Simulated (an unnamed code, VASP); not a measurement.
# Si10HF (F-terminated Si(111)): VASP beside the unnamed code

Wanted: the spread between two codes on one cell, functional and k mesh. Of the first pair: The structure shown is the end of the VASP relaxation below. Valence electrons are named where the data sets of a main pair hold unlike numbers.

Calculated with the unnamed code; plane waves, with VASP 6.6.1 beside it; single point at PBE and band structure at PBE.

## (1) Starting point

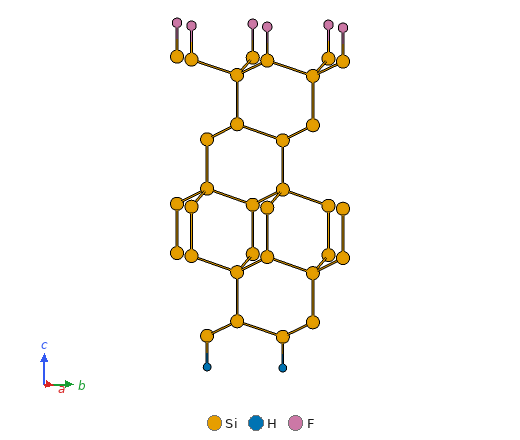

The cell as given, from the side, with the c axis up (silicon orange, hydrogen blue, fluorine pink). 1×2×1 cells are drawn. Some periodic images of atoms are drawn too.

The cell holds 12 atoms: 10 Si, 1 H and 1 F. Cell: a = 3.868 Å, b = 3.868 Å, c = 32.551 Å, α = 90.0°, β = 90.0°, γ = 60.0°. It derives from Si. As first built, before any earlier steps moved the atoms (in the runner's words): 10 layers of Si at this functional's lattice, F on top and H below. Vacuum lies along c.

Coordinates:

```
Si H F
1.0
     3.86765    0.00000    0.00000
     1.93383    3.34948    0.00000
     0.00000    0.00000   32.55118
Si H F
10 1 1
Direct
  0.33333 0.33333 0.29174
  0.66667 0.66667 0.31517
  0.66667 0.66667 0.38785
  0.00000 0.00000 0.41220
  0.00000 0.00000 0.48505
  0.33333 0.33333 0.50946
  0.33333 0.33333 0.58230
  0.66667 0.66667 0.60658
  0.66667 0.66667 0.67948
  0.00000 0.00000 0.70274
  0.33333 0.33333 0.24554
  0.00000 0.00000 0.75271
```

## (2) VASP: relaxation, PBE

This run makes the geometry at which the two programs are then compared.

Lines of VASP's logs that name or quote its potential files are left out.

File INCAR:

```
SYSTEM = Si10HF
PREC = Normal
ENCUT = 440
EDIFF = 1E-05
NELM = 120
ISMEAR = 0
SIGMA = 0.03
LREAL = .FALSE.
ALGO = Fast
GGA = PE
NBANDS = 36
LORBIT = 11
LWAVE = .FALSE.
LCHARG = .FALSE.
KPAR = 4
IBRION = 2
NSW = 60
ISIF = 2
EDIFFG = -0.03
POTIM = 0.4
MAXMIX = 40
IDIPOL = 3
LDIPOL = .TRUE.
DIPOL = 0.5 0.5 0.498
```

File POSCAR:

```
Si10HF
1.0
    3.8676508605      0.0000000000      0.0000000000
    1.9338254302      3.3494838981      0.0000000000
    0.0000000000      0.0000000000     32.5511757411
Si H F
10 1 1
Direct
    0.3333333300      0.3333333300      0.2909265100
    0.6666666700      0.6666666700      0.3151800400
    0.6666666700      0.6666666700      0.3879406300
    0.0000000000      0.0000000000      0.4121941600
    0.0000000000      0.0000000000      0.4849547500
    0.3333333300      0.3333333300      0.5092082800
    0.3333333300      0.3333333300      0.5819688700
    0.6666666700      0.6666666700      0.6062224000
    0.6666666700      0.6666666700      0.6789830000
    0.0000000000      0.0000000000      0.7032365300
    0.3333333300      0.3333333300      0.2457668500
    0.0000000000      0.0000000000      0.7542331500
```

File KPOINTS:

```
Automatic mesh
0
Gamma
9 9 1
0 0 0
```

PAW data sets: Si, H and F (PBE family, release 64).

The run is started by

```
$ mpirun -np 4 vasp_std
```

Numbers of over 12 decimals in the logs are rounded to 6 here.

Log:

```text
[banner, memory and clock lines left out]
running    4 mpi-ranks, on    1 nodes
 distrk:  each k-point on    1 cores,    4 groups
 distr:  one band on    1 cores,    1 groups

 POSCAR found type information on POSCAR SiH F
 POSCAR found :  3 types and      12 ions
 LDA part: xc-table for (Slater+PW92), standard interpolation
 POSCAR, INCAR and KPOINTS ok, starting setup
 FFT: planning ... GRIDC
 FFT: planning ... GRID_SOFT
 FFT: planning ... GRID
 WAVECAR not read
 entering main loop
       N       E                     dE             d eps       ncg     rms          rms(c)
DAV:   1     0.223193902933E+03    0.22319E+03   -0.15725E+04   864   0.901E+02
DAV:   2    -0.384057353267E+02   -0.26160E+03   -0.24570E+03  1200   0.186E+02
DAV:   3    -0.637327875035E+02   -0.25327E+02   -0.24984E+02  1016   0.598E+01
DAV:   4    -0.644709959737E+02   -0.73821E+00   -0.73559E+00  1168   0.117E+01
DAV:   5    -0.645029672276E+02   -0.31971E-01   -0.31961E-01  1284   0.235E+00    0.125E+01
RMM:   6    -0.631333993176E+02    0.13696E+01   -0.31184E+00   864   0.639E+00    0.717E+00
RMM:   7    -0.627887218463E+02    0.34468E+00   -0.81406E-01   866   0.316E+00    0.237E+00
RMM:   8    -0.627726904550E+02    0.16031E-01   -0.20620E-01   895   0.176E+00    0.407E-01
RMM:   9    -0.627742724013E+02   -0.15819E-02   -0.32715E-02   926   0.768E-01    0.200E-01
RMM:  10    -0.627749237188E+02   -0.65132E-03   -0.11276E-02   979   0.414E-01    0.135E-01
RMM:  11    -0.627751610479E+02   -0.23733E-03   -0.28888E-03  1000   0.204E-01    0.638E-02
RMM:  12    -0.627750366078E+02    0.12444E-03   -0.88970E-04   888   0.117E-01    0.244E-02
RMM:  13    -0.627751425629E+02   -0.10596E-03   -0.25104E-04   948   0.562E-02    0.249E-02
RMM:  14    -0.627752576972E+02   -0.11513E-03   -0.89185E-05   768   0.363E-02    0.208E-02
RMM:  15    -0.627753428431E+02   -0.85146E-04   -0.36438E-05   665   0.209E-02    0.127E-02
RMM:  16    -0.627754631316E+02   -0.12029E-03   -0.33097E-05   658   0.187E-02    0.636E-03
RMM:  17    -0.627755042175E+02   -0.41086E-04   -0.97739E-06   597   0.106E-02    0.331E-03
RMM:  18    -0.627755515876E+02   -0.47370E-04   -0.86709E-06   595   0.852E-03    0.643E-03
RMM:  19    -0.627755729364E+02   -0.21349E-04   -0.21879E-06   513   0.568E-03    0.432E-03
RMM:  20    -0.627755888066E+02   -0.15870E-04   -0.20403E-06   441   0.457E-03    0.195E-03
RMM:  21    -0.627755919049E+02   -0.30983E-05   -0.44034E-07   359   0.344E-03
   1 F= -.62775592E+02 E0= -.62775592E+02  d E =-.627756E+02
[... from here on, the cycles between the ionic steps are left out ...]
   2 F= -.62786082E+02 E0= -.62786082E+02  d E =-.104896E-01
   3 F= -.62802686E+02 E0= -.62802686E+02  d E =-.270941E-01
   5 F= -.62806668E+02 E0= -.62806668E+02  d E =-.398166E-02
   6 F= -.62808477E+02 E0= -.62808477E+02  d E =-.180957E-02
   7 F= -.62808739E+02 E0= -.62808739E+02  d E =-.207135E-02
   8 F= -.62809265E+02 E0= -.62809265E+02  d E =-.525639E-03
   9 F= -.62809281E+02 E0= -.62809281E+02  d E =-.542067E-03
  10 F= -.62809676E+02 E0= -.62809676E+02  d E =-.394851E-03
  11 F= -.62809688E+02 E0= -.62809688E+02  d E =-.407104E-03
  12 F= -.62809704E+02 E0= -.62809704E+02  d E =-.422925E-03
  13 F= -.62809705E+02 E0= -.62809705E+02  d E =-.424129E-03
  14 F= -.62809869E+02 E0= -.62809869E+02  d E =-.164254E-03
  15 F= -.62809907E+02 E0= -.62809907E+02  d E =-.201969E-03
  16 F= -.62810037E+02 E0= -.62810037E+02  d E =-.130094E-03
  17 F= -.62810062E+02 E0= -.62810062E+02  d E =-.155020E-03
  18 F= -.62810069E+02 E0= -.62810069E+02  d E =-.161411E-03
 curvature:  -1.00 expect dE=-0.151E-03 dE for cont linesearch -0.114E-05
 trial: gam= 1.01661 g(F)=  0.152E-03 g(S)=  0.000E+00 ort = 0.210E-04 (trialstep = 0.810E+00)
 search vector abs. value=  0.593E-03
 bond charge predicted
       N       E                     dE             d eps       ncg     rms          rms(c)
DAV:   1    -0.628101238658E+02   -0.59490E-04   -0.13502E-02   880   0.589E-01    0.278E-02
RMM:   2    -0.628101553788E+02   -0.31513E-04   -0.42090E-04   939   0.983E-02    0.419E-02
RMM:   3    -0.628101676476E+02   -0.12269E-04   -0.78292E-05   763   0.432E-02    0.163E-02
RMM:   4    -0.628101646954E+02    0.29523E-05   -0.20132E-05   592   0.214E-02
  19 F= -.62810165E+02 E0= -.62810165E+02  d E =-.961177E-04
 trial-energy change:   -0.000096  1 .order   -0.000096   -0.000140   -0.000052
 step:   1.2944(harm=  1.2944)  dis= 0.00224  next Energy=   -62.810181 (dE=-0.112E-03)
 reached required accuracy - stopping structural energy minimisation
```

Parts of OUTCAR (step 2):

```text
ion  position               nearest neighbor table
   1  0.333  0.333  0.291-  11 1.47   2 2.37   2 2.37   2 2.37
   2  0.667  0.667  0.315-   3 2.37   1 2.37   1 2.37   1 2.37
   3  0.667  0.667  0.388-   2 2.37   4 2.37   4 2.37   4 2.37
   4  0.000  0.000  0.412-   5 2.37   3 2.37   3 2.37   3 2.37
   5  0.000  0.000  0.485-   4 2.37   6 2.37   6 2.37   6 2.37
   6  0.333  0.333  0.509-   7 2.37   5 2.37   5 2.37   5 2.37
   7  0.333  0.333  0.582-   6 2.37   8 2.37   8 2.37   8 2.37
   8  0.667  0.667  0.606-   7 2.37   7 2.37   7 2.37   9 2.37
   9  0.667  0.667  0.679-  10 2.37  10 2.37  10 2.37   8 2.37
  10  0.000  0.000  0.703-  12 1.66   9 2.37   9 2.37   9 2.37
  11  0.333  0.333  0.246-   1 1.47
  12  0.000  0.000  0.754-  10 1.66

  LATTYP: Found a hexagonal cell.
 ALAT       =     3.8676508604
 C/A-ratio  =     8.4162653031

 Subroutine GETGRP returns: Found  6 space group operations
 (whereof  6 operations were pure point group operations)

The static configuration has the point symmetry C_3v.

 Found     12 irreducible k-points:

   k-points           NKPTS =     12   k-points in BZ     NKDIM =     12   number of bands    NBANDS=     36

   dimension x,y,z NGX =    20 NGY =   20 NGZ =  168
   dimension x,y,z NGXF=    40 NGYF=   40 NGZF=  336

   ENCUT  =  440.0 eV  32.34 Ry    5.69 a.u.   6.62  6.62 55.67*2*pi/ulx,y,z

   NELECT =      48.0000    total number of electrons

 k-points in reciprocal lattice and weights: Automatic mesh
   0.00000000  0.00000000  0.00000000       0.012
   0.11111111  0.00000000  0.00000000       0.074
   0.22222222  0.00000000  0.00000000       0.074
   0.33333333  0.00000000  0.00000000       0.074
   0.44444444  0.00000000  0.00000000       0.074
   0.22222222  0.11111111  0.00000000       0.074
   0.33333333  0.11111111  0.00000000       0.148
   0.44444444  0.11111111  0.00000000       0.148
  -0.44444444  0.11111111  0.00000000       0.074
   0.44444444  0.22222222  0.00000000       0.074
  -0.44444444  0.22222222  0.00000000       0.148
  -0.33333333  0.33333333  0.00000000       0.025

 dipolmoment           0.000000      0.000000      0.148027 electrons x Angstroem

 average (electrostatic) potential at core
       1 -89.0410       2 -89.0331       3 -89.1117       4 -89.1127       5 -89.1074
       6 -89.1099       7 -89.1137       8 -89.1395       9 -88.7839      10 -89.5213
      11 -36.5823      12 -80.2102

 E-fermi :   0.1287

 k-point     1 :       0.0000    0.0000    0.0000
  band No.  band energies     occupation
    ...
     20      -0.6109      2.00000
     21      -0.2643      2.00000
     22      -0.2643      2.00000
     23      -0.0141      2.00000
     24      -0.0140      2.00000
     25       1.4861      0.00000
     26       1.6088      0.00000
     27       1.8296      0.00000
     28       2.1712      0.00000
     29       2.4558      0.00000
    ...

 k-point     2 :       0.1111    0.0000    0.0000
  band No.  band energies     occupation
    ...
     20      -1.0085      2.00000
     21      -0.8443      2.00000
     22      -0.7608      2.00000
     23      -0.4563      2.00000
     24      -0.1863      2.00000
     25       1.9782      0.00000
     26       2.1992      0.00000
     27       2.2467      0.00000
     28       2.4407      0.00000
     29       2.7519      0.00000
    ...

 k-point     3 :       0.2222    0.0000    0.0000
  band No.  band energies     occupation
    ...
     20      -1.7268      2.00000
     21      -1.3241      2.00000
     22      -1.0546      2.00000
     23      -0.8896      2.00000
     24      -0.5897      2.00000
     25       1.4555      0.00000
     26       1.6993      0.00000
     27       1.9990      0.00000
     28       2.3707      0.00000
     29       2.6177      0.00000
    ...

  Total       -0.0794241     -0.0794241     -0.8125824      0.0000000      0.0000000     -0.0000000
  in kB       -0.3017667     -0.3017667     -3.0873523      0.0000000      0.0000000     -0.0000000
  external PRESSURE =      -1.2302952 kB  Pullay stress =       0.0000000 kB

  energy-cutoff  :      440.00
  volume of cell :      421.69
      direct lattice vectors                 reciprocal lattice vectors
     3.867650860  0.000000000  0.000000000     0.258554879 -0.149276729  0.000000000
     1.933825430  3.349483898  0.000000000     0.000000000  0.298553458  0.000000000
     0.000000000  0.000000000 32.551175741     0.000000000  0.000000000  0.030720857

 POSITION                                       TOTAL-FORCE (eV/Angst)
 -----------------------------------------------------------------------------------
      1.93383      1.11649      9.49641        -0.000000     -0.000000      0.021358
      3.86765      2.23299     10.25917        -0.000000     -0.000000     -0.002434
      3.86765      2.23299     12.62491        -0.000000     -0.000000      0.017769
      0.00000      0.00000     13.41750        -0.000000     -0.000000      0.013076
      3.86765      0.00000     15.78889        -0.000000     -0.000000      0.010756
      1.93383      1.11649     16.58362        -0.000000     -0.000000     -0.015305
      1.93383      1.11649     18.95462        -0.000000     -0.000000     -0.022574
      3.86765      2.23299     19.74483        -0.000000     -0.000000      0.008210
      3.86765      2.23299     22.11787        -0.000000     -0.000000     -0.012781
      1.93383      3.34948     22.87497         0.000000      0.000000     -0.017044
      1.93383      1.11649      7.99253        -0.000000     -0.000000     -0.008496
      0.00000      0.00000     24.50174        -0.000000     -0.000000      0.007465
 -----------------------------------------------------------------------------------
    total drift:                                0.000364      0.000210      0.005245

  FREE ENERGIE OF THE ION-ELECTRON SYSTEM (eV)
  ---------------------------------------------------
  free  energy   TOTEN  =       -62.8101646954 eV

  energy  without entropy=      -62.8101646954  energy(sigma->0) =      -62.81016470

 reached required accuracy - stopping structural energy minimisation

 vacuum level on the upper side and lower side of the slab         6.550         4.454

 total charge
# of ion       s       p       d       tot
------------------------------------------
    1        0.742   0.957   0.000   1.699
    2        0.746   0.945   0.000   1.691
    3        0.749   0.929   0.000   1.678
    4        0.750   0.927   0.000   1.677
    5        0.751   0.926   0.000   1.677
    6        0.751   0.926   0.000   1.676
    7        0.751   0.926   0.000   1.677
    8        0.750   0.925   0.000   1.675
    9        0.753   0.960   0.000   1.713
   10        0.735   0.894   0.000   1.629
   11        0.558   0.013   0.000   0.571
   12        1.764   4.373   0.000   6.137
--------------------------------------------------
tot          9.801  13.700   0.000  23.501

[... 3 further parts left out ...]
```

The run keeps the 6 symmetry operations of its start, so it cannot find a distortion of lower symmetry.

(Part 1 of 3 ends here.)

[Lines on the potential files, build, host, timing and source positions are cut from VASP's logs without a mark.]

[Logs are printed without paths, hosts, clocks, repeated set-up lines and the standing remarks that a program may print on its own settings, such as how far it seeks lower states.]

[Hosts, paths, dates, database ids (printed as entryN), source tags and the programs' standing remarks are cut or masked in the printed files.]
